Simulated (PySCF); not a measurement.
## Geometry relaxation of BNH2 (charge −1)

- system: BNH2, charge −1, multiplicity 2
- method: PBE0-D3(BJ)/ma-def2-SVP geometry optimisation, gas phase (PySCF 2.14.0)

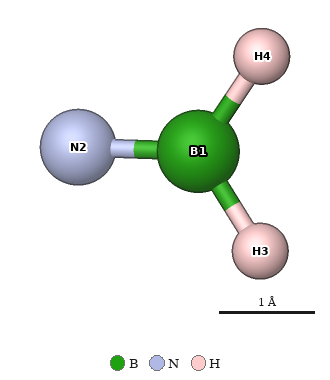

Fig. 1: The starting structure (ball-and-stick view, seen at a tilt; atoms are numbered from 1 in the order of the input). Bond lengths as drawn: B–H 1.24 Å and B–N 1.33 Å.

### Input
```
{"job": {"xc": "PBE0", "basis": "ma-def2-SVP", "d3": "d3bj", "grid": 1, "kind": "geom"}, "charge": -1, "multiplicity": 2}
B      0.024648     0.004398    -0.235681
N      1.317333    -0.127115    -0.523031
H     -0.673519     0.963732    -0.605882
H     -0.629154    -0.813009     0.434212
```

The first line tells a small driver script what to run in PySCF; the rest is the geometry in Å.

Run on 1 CPU thread, shared host.

Command:
```bash
OMP_NUM_THREADS=1 python <driver script> task.json out
```

### What the program printed
```
step   0  E = -80.60445099  max force = 0.022337
step   1  E = -80.60516811  max force = 0.001046
step   2  E = -80.60517036  max force = 0.000244
optimisation converged
```

### Trajectory as extended XYZ (Å, eV, eV/Å), 3 frames, from step=0 to step=2
```
4
Properties=species:S:1:pos:R:3:forces:R:3 step=0 energy=-2193.35883
B     0.0246    0.0044   -0.2357   -1.1486   0.1284   0.2518
N     1.3173   -0.1271   -0.5230    1.0670  -0.1165  -0.2303
H    -0.6735    0.9637   -0.6059    0.0320   0.1801  -0.1184
H    -0.6291   -0.8130    0.4342    0.0495  -0.1921   0.0970
4
Properties=species:S:1:pos:R:3:forces:R:3 step=1 energy=-2193.37835
B     0.0034    0.0079   -0.2304   -0.0375   0.0009   0.0025
N     1.3187   -0.1266   -0.5163    0.0538  -0.0045  -0.0068
H    -0.6652    0.9838   -0.6233   -0.0082   0.0205  -0.0089
H    -0.6192   -0.8373    0.4416   -0.0082  -0.0169   0.0132
4
Properties=species:S:1:pos:R:3:forces:R:3 step=2 energy=-2193.37841
B     0.0030    0.0077   -0.2305   -0.0126   0.0025  -0.0019
N     1.3205   -0.1270   -0.5110    0.0054  -0.0006   0.0032
H    -0.6634    0.9855   -0.6271    0.0046  -0.0061   0.0021
H    -0.6225   -0.8383    0.4404    0.0026   0.0041  -0.0034
```

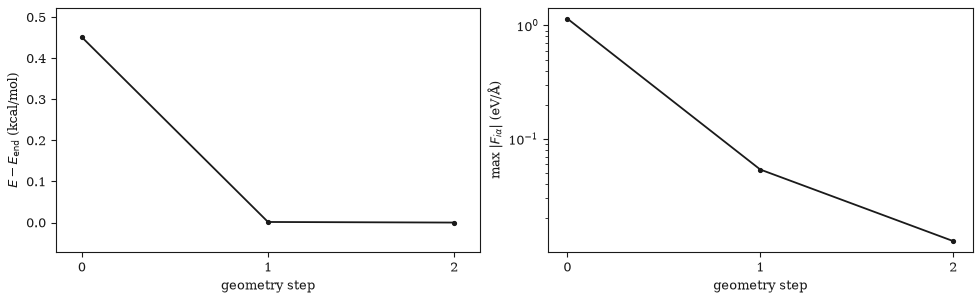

Fig. 2: Progress of the relaxation, step by step (steps are counted from 0).

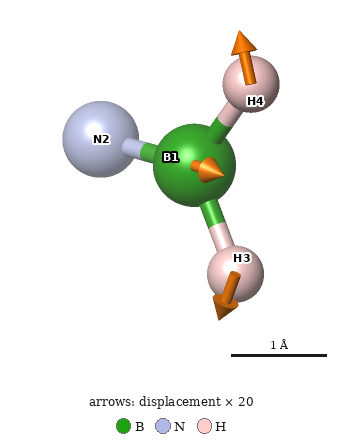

Fig. 3: The starting structure with the displacements as orange arrows, magnified 20 times (ball-and-stick view, seen at a tilt). The two geometries are laid on each other by the best rigid fit. The largest moves after the best rigid fit, 0.029 Å, are those of H3 and H4. By element the largest moves are H 0.029 Å, B 0.022 Å, N 0.002 Å. Among the contacts that change: B1–N2 1.331 → 1.354 Å, B1–H3 1.243 → 1.248 Å. Among the angles that change: H3–B1–H4 111.9° → 115.8°. After 2 geometry steps the energy has fallen by 0.45 kcal/mol. Largest force component: 1.1 eV/Å at the start, 0.013 eV/Å at the end. (Atoms are counted from 1 in the order of the input.)

### Results in brief

- outcome: converged
- total energy: −80.605170 hartree
- ⟨S²⟩: 0.764
- point group: C2v
- wall time: 1.6 s
- peak memory: 0.32 GiB

Hardware used: one thread of Arm Neoverse V1. The machine was shared with other jobs.
